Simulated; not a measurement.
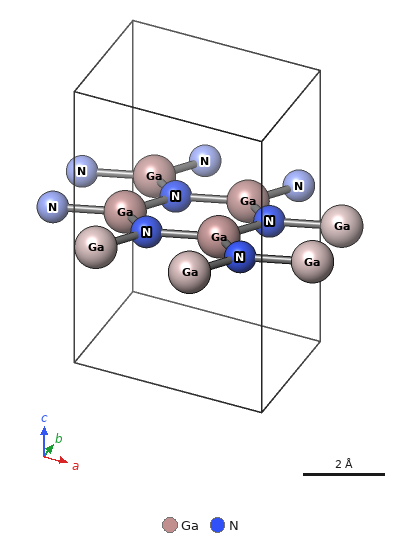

Fig. 1: The structure (ball-and-stick view of the 2 × 2 repeat of the cell, with the vacuum cut short, seen slightly off an axis; neighbours outside the cell are drawn fainter). Near neighbours in the crystal (not all of them lie inside the picture): Ga has 3 N at 1.84 Å; N has 3 Ga at 1.84 Å.

Run report: GaN, single-point calculation

GaN (slab, 2 atoms in the cell), computed with DFT, r2SCAN, plane waves, PAW, no spin polarisation.

Some settings of this run were made unusual or wrong on purpose. The geometry comes from this level: r2SCAN.

**The input**
```yaml
crystal:
  lattice:
    - [3.1806436013, 0.0, 0.0]
    - [-1.5903218006, 2.7545181591, 0.0]
    - [0.0, 0.0, 24.6]
  atoms:
    - { symbol: Ga, position: [0.3333333333, 0.6666666667, 0.3333333333] }
    - { symbol: "N", position: [0.6666666667, 0.3333333333, 0.3333333333] }
  periodic: [true, true, false]
kpoints:
  mp_grid: { grid: [6, 6, 1] }
hamiltonian:
  xc: r2scan
scf:
  occupations: { method: fixed }
output:
  optics:
    e_range: [2, 30]
    de: 40
    sigma: 0.05
    scissors: 0.3
    scheme: gaussian
    bands: auto
  write_density: true
  write_potential: true
  elf: true
  volumetric_format: npy
```

Machine: 4 threads of Arm Neoverse N1, 98 GiB of memory available, shared host.

Run as:
```bash
dft run input.yaml --threads 4 --pin off --max-ram 5529MiB --backend cpu --events-out ev --progress --plain --runs-dir out
```

**The program's output**
```
Engine: dft, aarch64-unknown-linux-gnu
Pseudopotentials: kind: paw
Pseudopotential: Ga, paw, valence charge 13, recommended cutoff 500 eV (meta_gga), Ga.paw
Pseudopotential: N, paw, valence charge 5, recommended cutoff 500 eV (meta_gga), N.paw
Functional definition: r2SCAN
  parameter k0 = 0.174
  parameter k1 = 0.065
  parameter a1 = 4.9479
  exchange = r2scan_x(k0 = k0, k1 = k1, a1 = a1)
  correlation = r2scan_c
Crystal: 2 atoms, lattice volume = 215.524 Å³
Basis set: ecut = 500 eV, 5483 PW (Γ), exchange–correlation on 96×96×720 points (64 copies of the dense FFT grid, shifted against one another)
Bands: 13, of which v1, the nominal top of the filled ones, is band 9 counted from 1 (8 counted from 0)
Symmetry: 12 space group operations
Space group: P-6m2 (ITA 187), of the structure as read, at distance tolerance 6.0e-5 Å
k-points: 7 of 36 (time reversal used)
Non-local potential: Ga, projectors of the file, l = 0: 2, l = 1: 2, l = 2: 3, l = 3: 1
Non-local potential: N, projectors of the file, l = 0: 2, l = 1: 2, l = 2: 1
PAW form: soft (Blöchl's): semilocal exchange-correlation on the pseudo side does not see the compensation charge
PAW frozen core: Ga, regenerated for the run's functional (the file was generated under x = pbe(κ = 0.804, μ = 0.2195149727645171), c = pbe(β = 0.06672455060314922))
PAW frozen core: N, regenerated for the run's functional (the file was generated under x = pbe(κ = 0.804, μ = 0.2195149727645171), c = pbe(β = 0.06672455060314922))
PAW one-centre angular grid: Ga, 590 points (default); XC on 160 Gauss nodes
PAW one-centre angular grid: N, 302 points (default); XC on 160 Gauss nodes
Initial density: superposition of atomic densities (neutral atoms: chi_scale 0, normalization atom), corrected by the library's trained network
Initial wavefunctions: pseudopotential atomic-orbital guess
Functional: x = r2scan, c = r2scan; τ floored in thin density (d = 2e-4 eV/Å³)
SCF iter   1: F=—  HF=-4175.450504 eV  |F-HF|=—  |Δ(HF+E_count)|=         —  Δρ=4.52e-3  dr2=1.68e-2  dr2_τ=9.54e-2  ethr=1.77e-3  ⟨swp⟩=5.4  Hψ=510  notcnv=0  defer=14
preconditioner: auto → none  [insulator: Δε(μ)=2.718 eV  Ē_g=17.017 eV  n_scr=14 (ndim 8)  ℏωp=10.7 eV  f_vac=0.825  ε∞_Penn≈1.4]
SCF iter   2: F=—  HF=-4175.470265 eV  |F-HF|=—  |Δ(HF+E_count)|=   1.98e-2  Δρ=1.58e-3  dr2=3.04e-3  dr2_τ=1.95e-4  ethr=9.35e-5  ⟨swp⟩=3.1  Hψ=249  notcnv=0  defer=14
SCF iter   3: F=—  HF=-4175.470461 eV  |F-HF|=—  |Δ(HF+E_count)|=   1.96e-4  Δρ=1.16e-3  dr2=9.50e-4  dr2_τ=6.35e-5  ethr=1.69e-5  ⟨swp⟩=3.3  Hψ=212  notcnv=0  defer=14
SCF iter   4: F=—  HF=-4175.470901 eV  |F-HF|=—  |Δ(HF+E_count)|=   4.40e-4  Δρ=5.52e-4  dr2=4.94e-4  dr2_τ=5.32e-5  ethr=5.28e-6  ⟨swp⟩=3.1  Hψ=174  notcnv=0  defer=14
SCF iter   5: F=—  HF=-4175.470930 eV  |F-HF|=—  |Δ(HF+E_count)|=   2.89e-5  Δρ=7.03e-5  dr2=6.13e-6  dr2_τ=2.22e-7  ethr=2.75e-6  ⟨swp⟩=3.4  Hψ=177  notcnv=0  defer=14
SCF iter   6: F=—  HF=-4175.470942 eV  |F-HF|=—  |Δ(HF+E_count)|=   1.23e-5  Δρ=2.42e-5  dr2=6.80e-7  dr2_τ=2.31e-8  ethr=3.41e-8  ⟨swp⟩=2.9  Hψ=173  notcnv=0  defer=14
SCF iter   7: F=—  HF=-4175.470947 eV  |F-HF|=—  |Δ(HF+E_count)|=   5.03e-6  Δρ=2.07e-6  dr2=5.26e-9  dr2_τ=1.65e-9  ethr=3.78e-9  ⟨swp⟩=2.9  Hψ=162  notcnv=0  defer=14
SCF iter   8: F=—  HF=-4175.470947 eV  |F-HF|=—  |Δ(HF+E_count)|=   2.79e-9  Δρ=3.77e-7  dr2=1.68e-10  dr2_τ=3.32e-11  ethr=2.92e-11  ⟨swp⟩=3.7  Hψ=197  notcnv=0  defer=14
iter 9 met the thresholds in force, and the SCF goes on: an eigenvalue changes by 1.06 meV, over its tolerance of 1.01 meV (output.eigenvalues, Limitations)
SCF iter   9: F=-4175.470947 eV  HF=-4175.470947 eV  |F-HF|=5.28e-11  |Δ(HF+E_count)|=  7.39e-10  Δρ=6.35e-8  dr2=6.09e-12  dr2_τ=1.87e-13  ethr=1.00e-12  ⟨swp⟩=10.0  Hψ=596  notcnv=0
SCF iter  10: F=-4175.470947 eV  HF=-4175.470947 eV  |F-HF|=0.00e0  |Δ(HF+E_count)|=  4.18e-11  Δρ=1.85e-8  dr2=6.39e-13  dr2_τ=5.09e-14  ethr=1.00e-12  ⟨swp⟩=3.1  Hψ=334  notcnv=0
SCF 1 converged in 10 iterations: F = -4175.470947 eV  dr2 = 6.39e-13
  greatest PAW one-centre occupation: 0.995 electrons in one spin orbital (limit 2), on the Ga atom at site 0 (counted from 0), in its partial waves of l = 2
```

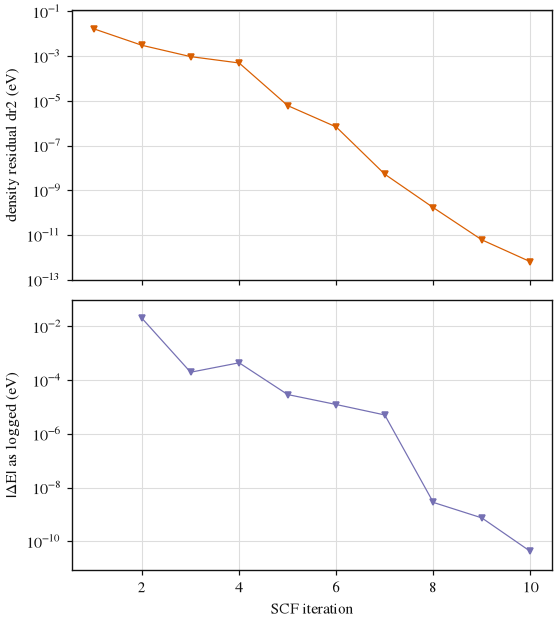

Fig. 2: Convergence of the self-consistent field: density residual dr2 and size of the energy change against the SCF iteration. The residual falls at every step.

```
NSCF: frozen V_eff on 7 k-points
Optics k sum: 0 of 7 k-points
Optics k sum: 1 of 7 k-points
Optics k sum: 2 of 7 k-points
Optics k sum: 3 of 7 k-points
Optics k sum: 4 of 7 k-points
Optics k sum: 5 of 7 k-points
Optics k sum: 6 of 7 k-points
Optics k sum: 7 of 7 k-points
Optics k sum: 0 of 7 k-points
Optics k sum: 1 of 7 k-points
Optics k sum: 2 of 7 k-points
Optics k sum: 3 of 7 k-points
Optics k sum: 4 of 7 k-points
Optics k sum: 5 of 7 k-points
Optics k sum: 6 of 7 k-points
Optics k sum: 7 of 7 k-points
NSCF: frozen V_eff on 1 k-points
NSCF: frozen V_eff on 1 k-points
NSCF: frozen V_eff on 1 k-points
WARN: The output density's exchange-correlation potential varies sharply where the density is thin. Do not read a vacuum level from v_tot or v_xc, or from such a field of the output density. On a cell that repeats whose density bears no net charge and no dipole along the vacuum's axis use v_es (v_loc + v_h of the components); under efield.dipole_correction with no amplitude use v_es + v_field, which holds any external_charges[].barrier, or the levels of the report's work_function block, which leave it out; under a non-zero efield.amplitude the vacuum is tilted and has no level; on a cell that repeats and bears such a dipole with no correction it is tilted too, and efield.dipole_correction with no amplitude gives each side of its ramp a level where efield: is served; in a cell that repeats whose density bears a net charge (total_charge, or a fill off its count) it is curved and has none; of a slab under crystal.periodic whose density bears no net charge use v_es, which has a level on each side, short of where the two are joined; of another it falls or rises all the way out and has none; of a slab beside external_charges read slab_vacuum_level instead, which it has where they leave it neutral. The grid or the basis barely resolves most such structure, and the values can differ between equally converged runs; as a rule a tighter scf.convergence.dr2_threshold does not remove it. Where the density itself ripples (under the LDA too) a higher basis.ecutwfc lessens it. The files hold the spikes' plane waves up to the density's cutoff. Files: v_tot_of_output_density and the like, and their columns of v_z.tsv (output.write_potential); v_xc_of_output_density and the like, and their columns of v_comp_z.tsv (output.write_potential_components). Measured: with its Gaussian average of σ = 0.25 Å subtracted twice, the exchange-correlation potential is over 0.1 eV at 18 of the grid points where the equally averaged density (valence and model cores) is under 1e-3 e/Å³, and 0.193 eV at the most among them, at an averaged density of 6.1e-9 e/Å³. The input density's (outcome.potential() and, of a run that writes arrays, v_tot and v_xc) is over 0.1 eV, so measured, at 38 points of its own thin density, 0.190 eV at the most. See output.write_potential in the manual, Limitations
SCF converged after 10 iterations
an eigenvalue changed by more than its tolerance at an iteration that met the thresholds in force, so the SCF went on 1 time: the last check found none over its tolerance
Free energy (F): -4175.470947 eV
Harris-Foulkes:  -4175.470947 eV  (|F-HF|=0.00e0)
Internal energy: -4175.470947 eV  (E = F + TS)
E sigma→0 (E₀):  -4175.470947 eV
Fermi energy:    -5.520253 eV
--- Per-component energies (eV) ---
  E_band       = -278.015118
  E_kinetic    = 245.197558
  E_local      = -20831.902268  (includes V_loc(G=0)·N_el)
  E_nonlocal   = 474.836874
  E_hartree    = 10208.332190
  E_xc         = -120.761362
  E_vxc        = -142.718187  (∫ρ·V_xc dr)
  E_paw        = -2135.067286  (= ΣΔE_a)
  E_vpaw       = -448.354173  (= ΣTr[D̂ρ^β])
  E_aug_tail   = -0.000019  (compensation charges beyond the density's cutoff)
  E_vtau       = 8.260743  (kinetic-family band-sum trace: ∫τ·v_τ [+ j·A + Jᵃ·Aᵃ] dr)
  E_ewald      = 7984.576001
  E_core_change = -0.682634  (= ΣΔE_core)
  E_smearing   = -0.000000  (= −TS)
  E_closure    = -0.000000  (closes the sum)
  Σ components = -4175.470947   (vs F -4175.470947, Δ=0.00e0)
--- Band table (eV; the first three rows and the last of 7) ---
  k-point 0: bands = ["-21.6062", "-19.2287", "-19.2287", "-18.9293", "-18.9293", "-18.3265", "-8.2418", "-5.6931", "-5.6931", "-2.7674", "-0.2259 (-0.2346°)", "0.1204", "0.6508"]
  k-point 1: bands = ["-21.3943", "-19.2280", "-19.1452", "-18.9655", "-18.9344", "-18.1839", "-7.7869", "-7.5913", "-6.2378", "-1.5400", "0.1549 (0.1521°)", "0.7528", "1.1063"]
  k-point 2: bands = ["-21.0177", "-19.1666", "-19.0348", "-18.9697", "-18.9447", "-17.6965", "-10.3282", "-7.1862", "-6.6567", "-0.0558", "0.3638 (0.3639°)", "2.2023", "2.4556"]
  k-point 6: bands = ["-20.7759", "-19.1667", "-19.0502", "-18.9866", "-18.8773", "-16.8511", "-11.1056", "-9.9130", "-5.5203", "0.1537", "2.7515", "3.9441", "4.6132"]
  ° read free of the cell's end (the report's vacuum.weakly_bound_levels)
```

**What the run reported**

- outcome: converged
- electrons treated: 18
- free energy: −4175.4709 eV
- Fermi energy: −5.520 eV
- gap on the k-point mesh: 2.75 eV
- wall time: 36 s (CPU time 2.3 min)
- peak memory: 1.2 GiB

Some settings of this run were drawn to be unusual or wrong. It converged; results that depend on the unusual settings are not reference values. Notes on the run: the exchange-correlation potential is rough where the density is thin.
